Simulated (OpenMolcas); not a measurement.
# One shape, several levels: CH6Ge (methyl germane)

Aim: a comparison of 6 runs (HF/STO-3G, B3LYP/def2-SVPD, M06-L/def2-SVPD, r2SCAN/def2-SVPD, MP2/def2-SVPD, CCSD(T)/def2-SVPD) of CH6Ge (methyl germane). 

The results are computed with OpenMolcas 26.06.

1 further run of the same task is left out (set aside as unsound or not needed).

### 1 Starting point

CH6Ge: 8 atoms, total charge 0, spin state singlet. As SMILES, `[CH3][GeH3]`. Geometry: relaxed at PBE0-D4/def2-TZVP.

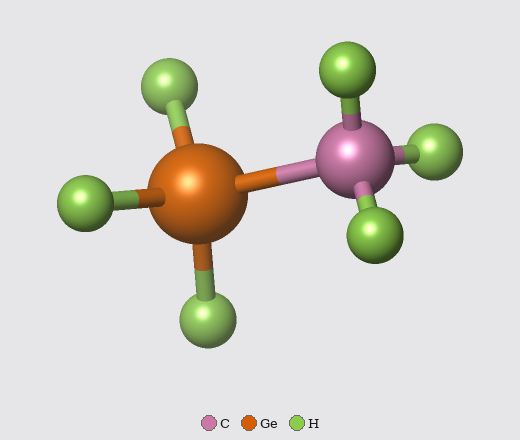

Viewed from a chosen angle; carbon pink, germanium orange, hydrogen green.

### 2 Energy and forces at HF/STO-3G (run 1)

test.inp

```
&GATEWAY
  BasLib = $CurrDir
  Coord
  8
  angstrom
  C       -0.310900       0.190300      -0.971400
  Ge       0.296900      -0.181900       0.846700
  H       -1.380100       0.404200      -0.976500
  H        0.218800       1.052200      -1.378400
  H       -0.124600      -0.669400      -1.616000
  H        0.030700       1.028200       1.760100
  H        1.807100      -0.479600       0.857700
  H       -0.445700      -1.401200       1.422100
  Basis = STO-3G
  Group = NoSym

&SEWARD

&SCF
  Thresholds = 1e-10 1e-07 1e-07 1e-05
  PrOrbitals = 1 2

&ALASKA
```

The basis set STO-3G is read from a file made from the Basis Set Exchange's data (not shown).

The run is started by

```bash
$ export MOLCAS_MEM=1860
$ pymolcas test.inp > test.log
```

Output:

```text
--- Start Module: gateway ---
[...]
--- Stop Module: gateway /rc=_RC_ALL_IS_WELL_ ---
[...]
      Basis functions           29
[...]
--- Start Module: scf ---
[...]
       Convergence after   9 Iterations
[...]
::    Total SCF energy                              -2092.6651718278
[...]
      Total spin, S                                     0.0000000000
[...]
      Total electronic charge=   44.000000
      Total            charge=   -0.000000
[...]
      Dipole Moment (debye):
      Origin of the operator (angstrom)=    0.1992   -0.1221    0.5546
                   X= -3.5757E-02               Y=  2.1755E-02               Z= -1.0694E-01           Total=  1.1483E-01
      Quadrupole Moment (debye*angstrom):
[...]
 *              Molecular gradients               *
 **************************************************
  Irreducible representation: a
 ------------------------------------------------------------------------------------------
                              X                       Y                       Z
 ------------------------------------------------------------------------------------------
  C1               -5.76334605241602E-03    3.58341479571100E-03   -1.70091886889221E-02
  GE2              -8.10062157305413E-03    4.92711364304954E-03   -2.42068820761290E-02
  H3               -7.46969419176935E-03    1.09944067829315E-03    2.77883306728177E-03
  H4                5.14228789801363E-03    6.24562528340133E-03   -4.00180175865295E-04
  H5                2.42040387082743E-03   -7.45154051754060E-03   -2.32313664088624E-03
  H6               -6.57695806193415E-03    3.09962083177817E-02    2.43708783403198E-02
  H7                3.91776558377384E-02   -7.83849169330098E-03    1.13201228049759E-03
  H8               -1.88297277274287E-02   -3.15617705073903E-02    1.56576638937014E-02
[...]
```

Wall time 2 s (1 thread of Intel Xeon Platinum 8488C (Sapphire Rapids), shared host); peak memory 0.37 GiB.

### 3 Energy and forces at B3LYP/def2-SVPD (run 2)

coord.xyz

```xyz
8

C     -0.310900     0.190300    -0.971400
Ge     0.296900    -0.181900     0.846700
H     -1.380100     0.404200    -0.976500
H      0.218800     1.052200    -1.378400
H     -0.124600    -0.669400    -1.616000
H      0.030700     1.028200     1.760100
H      1.807100    -0.479600     0.857700
H     -0.445700    -1.401200     1.422100
```

calc.input

```
* CH6Ge Kohn-Sham DFT

&GATEWAY
  BASLIB
  $CurrDir
  COORD
  coord.xyz
  BASIS
  def2-SVPD
  GROUP
  NoSym

&SEWARD
  GRIDINPUT
  Grid=UltraFine
  End of Grid

&SCF
  KSDFT
  B3LYP
  THRESHOLDS
  1e-10 1e-07 1e-07 1e-05
  PRORBITALS
  1 1

&ALASKA
```

The basis set def2-SVPD is read from a file made from the Basis Set Exchange's data (not shown).

The run is started by

```bash
$ export MOLCAS_MEM=1860
$ pymolcas calc.input > calc.log
```

Output:

```text
--- Start Module: gateway ---
[...]
--- Stop Module: gateway /rc=_RC_ALL_IS_WELL_ ---
[...]
      Basis functions          106
[...]
--- Start Module: scf ---
[...]
       Convergence after  13 Iterations
[...]
::    Total KS-DFT energy                           -2118.4724166119
[...]
      Total spin, S                                     0.0000000000
[...]
      Total electronic charge=   44.000000
      Total            charge=   -0.000000
[...]
      Dipole Moment (debye):
      Origin of the operator (angstrom)=    0.1992   -0.1221    0.5546
                   X= -2.1881E-01               Y=  1.3374E-01               Z= -6.5430E-01           Total=  7.0276E-01
      Quadrupole Moment (debye*angstrom):
[...]
 *              Molecular gradients               *
 **************************************************
  Irreducible representation: a
 ------------------------------------------------------------------------------------------
                              X                       Y                       Z
 ------------------------------------------------------------------------------------------
  C1               -6.18506560343679E-04    4.14151346721070E-04   -1.67186979302869E-03
  GE2              -1.23086372073899E-03    7.32942924827729E-04   -3.67259486143290E-03
  H3                5.53993307138789E-03   -1.16946319451738E-03    4.60748919998588E-04
  H4               -2.50130509394797E-03   -4.40542233062757E-03    2.47386059440391E-03
  H5               -7.85907675686426E-04    4.16268524014196E-03    3.63170217935416E-03
  H6                1.41373421897129E-04   -8.01226456856874E-04   -6.87904948548201E-04
  H7               -1.04083972745350E-03    2.24269040356662E-04   -6.31233310768864E-05
  H8                4.96116284887549E-04    8.42063429961293E-04   -4.70818759683134E-04
[...]
```

Run time: 43 s. Hardware: 1 thread of Intel Xeon Platinum 8488C (Sapphire Rapids), shared host; peak memory 0.61 GiB.

Run 3 isn't shown in full; the table further down has it.

### 4 Energy and forces at r2SCAN/def2-SVPD (run 4)

run.input

```
&GATEWAY
BasLib=$CurrDir
Coord
8
bohr
C     -0.58751585     0.35961488    -1.83567996
Ge     0.56105969    -0.34374118     1.60003111
H     -2.60801102     0.76382730    -1.84531756
H      0.41347208     1.98836983    -2.60479849
H     -0.23545988    -1.26498267    -3.05379742
H      0.05801459     1.94301640     3.32610695
H      3.41492408    -0.90631265     1.62081810
H     -0.84225093    -2.64788425     2.68737952
Basis=def2-SVPD
Group=NoSym
&SEWARD
GridInput
Grid=UltraFine
End of Grid
&SCF
KSDFT=2
1.0 MGGA_X_R2SCAN
1.0 MGGA_C_R2SCAN
Thresholds=1e-10 1e-07 1e-07 1e-05
PrOrbitals=1 2
&ALASKA
```

The basis set def2-SVPD is read from a file made from the Basis Set Exchange's data (not shown).

The run is started by

```bash
$ export MOLCAS_MEM=1860
$ pymolcas run.input > run.log
```

Output:

```text
--- Start Module: gateway ---
[...]
--- Stop Module: gateway /rc=_RC_ALL_IS_WELL_ ---
[...]
      Basis functions          106
[...]
--- Start Module: scf ---
[...]
       Convergence after  15 Iterations
[...]
::    Total KS-DFT energy                           -2118.3843079610
[...]
      Total spin, S                                     0.0000000000
[...]
      Total electronic charge=   44.000000
      Total            charge=   -0.000000
[...]
      Dipole Moment (debye):
      Origin of the operator (angstrom)=    0.1992   -0.1221    0.5546
                   X= -2.2599E-01               Y=  1.3815E-01               Z= -6.7579E-01           Total=  7.2584E-01
      Quadrupole Moment (debye*angstrom):
[...]
 *              Molecular gradients               *
 **************************************************
  Irreducible representation: a
 ------------------------------------------------------------------------------------------
                              X                       Y                       Z
 ------------------------------------------------------------------------------------------
  C1               -2.03158347992760E-03    1.28645940099714E-03   -5.89919124583282E-03
  GE2              -5.34176706660450E-04    3.18049174782953E-04   -1.61335887153768E-03
  H3                5.57981006131580E-03   -1.16282987627447E-03    3.45619155018406E-04
  H4               -2.58049659342285E-03   -4.44799604964086E-03    2.39144882147668E-03
  H5               -8.35501548611672E-04    4.24615146553453E-03    3.56366642119177E-03
  H6               -1.83141978050472E-04    8.09303608146905E-04    6.79398823488775E-04
  H7                1.05200772472003E-03   -2.01374773293406E-04    9.12680457150206E-05
  H8               -4.66917479383433E-04   -8.47762950285436E-04    4.41148850271578E-04
[...]
```

Run time: 58 s. Hardware: 1 thread of Intel Xeon Platinum 8488C (Sapphire Rapids), shared host; peak memory 0.61 GiB.

Run 5 isn't shown in full; the table further down has it.

### 5 The energy at CCSD(T)/def2-SVPD (Cholesky decomposition) (run 6)

job.inp

```
&gateway
  baslib=$CurrDir
  coord
  8
  bohr
  C     -0.58751585     0.35961488    -1.83567996
  Ge     0.56105969    -0.34374118     1.60003111
  H     -2.60801102     0.76382730    -1.84531756
  H      0.41347208     1.98836983    -2.60479849
  H     -0.23545988    -1.26498267    -3.05379742
  H      0.05801459     1.94301640     3.32610695
  H      3.41492408    -0.90631265     1.62081810
  H     -0.84225093    -2.64788425     2.68737952
  basis=def2-SVPD
  group=NoSym

&seward
  high

&scf
  thresholds=1e-10 1e-07 1e-07 1e-05
  prorbitals=1 2

&chcc
  frozen=10
  threshold=1e-08
  maxiterations=80

&cht3
  frozen=10
```

The basis set def2-SVPD is read from a file made from the Basis Set Exchange's data (not shown).

The run is started by

```bash
$ export MOLCAS_MEM=1860
$ pymolcas job.inp > job.log
```

Output:

```text
--- Start Module: gateway ---
[...]
--- Stop Module: gateway /rc=_RC_ALL_IS_WELL_ ---
[...]
      Basis functions          106
[...]
       Convergence after  13 Iterations
[...]
::    Total SCF energy                              -2116.4305305834
[...]
      Total spin, S                                     0.0000000000
[...]
      Total electronic charge=   44.000000
      Total            charge=   -0.000000
[...]
      Dipole Moment (debye):
      Origin of the operator (angstrom)=    0.1992   -0.1221    0.5546
                   X= -2.1535E-01               Y=  1.3159E-01               Z= -6.4388E-01           Total=  6.9157E-01
      Quadrupole Moment (debye*angstrom):
[...]
--- Start Module: chcc ---
[...]
--- Stop Module: chcc /rc=_RC_ALL_IS_WELL_ ---
[...]
--- Start Module: cht3 ---
[...]
--- Stop Module: cht3 /rc=_RC_ALL_IS_WELL_ ---
[...]
```

It took 3 min on 1 thread of Intel Xeon Platinum 8488C (Sapphire Rapids), shared host; peak memory 0.19 GiB.

### 6 Overview of the runs

| run | level | integration grid | task | energy (Eh) | dipole moment (D) of the reference | HOMO energy (eV) | LUMO energy (eV) | wall time |
| --- | --- | --- | --- | --- | --- | --- | --- | --- |
| 1 | HF/STO-3G | – | gradient | -2092.665172 | 0.11 | -10.33 | 13.41 | 2 s |
| 2 | B3LYP/def2-SVPD | UltraFine | gradient | -2118.472417 | 0.70 | -8.73 | 0.10 | 43 s |
| 3 | M06-L/def2-SVPD | UltraFine | gradient | -2118.357123 | 0.63 | -7.79 | 0.53 | 53 s |
| 4 | r2SCAN/def2-SVPD | UltraFine | gradient | -2118.384308 | 0.73 | -7.98 | 0.39 | 58 s |
| 5 | MP2/def2-SVPD | – | energy | -2116.835007 | 0.69 | -11.96 | 2.21 | 11 s |
| 6 | CCSD(T)/def2-SVPD (Cholesky decomposition) | – | energy | -2116.876679 | 0.69 | -11.96 | 2.21 | 3 min |

### 7 Outcome

| quantity | value |
| --- | --- |
| run 6: total energy | -2116.87668 Eh |
| run 6: dipole moment (mean-field density) | 0.69 D |
| run 6: HOMO energy (Hartree–Fock orbitals) | -11.96 eV |
| run 6: LUMO energy (Hartree–Fock orbitals) | 2.21 eV |
| run 6: HOMO–LUMO gap (Hartree–Fock orbitals) | 14.17 eV |
| run 6: correlation energy (10 core orbitals frozen) | -446.1 mEh |
| run 6: (T) correction | -12.26 mEh |

What this shows: Over runs 1, 2, 3, 4 the dipole moment (its size) runs from 0.11 D (HF/STO-3G) to 0.73 D (r2SCAN/def2-SVPD). The two ends differ in method and basis. Over runs 1, 2, 3, 4 the HOMO–LUMO gap runs from 8.32 eV (M06-L/def2-SVPD) to 23.74 eV (HF/STO-3G). Totals of different functionals can't be ranked against each other. In run 1 the basis is minimal, so the values are rough. All runs together took 5.7 min, the longest 3 min.
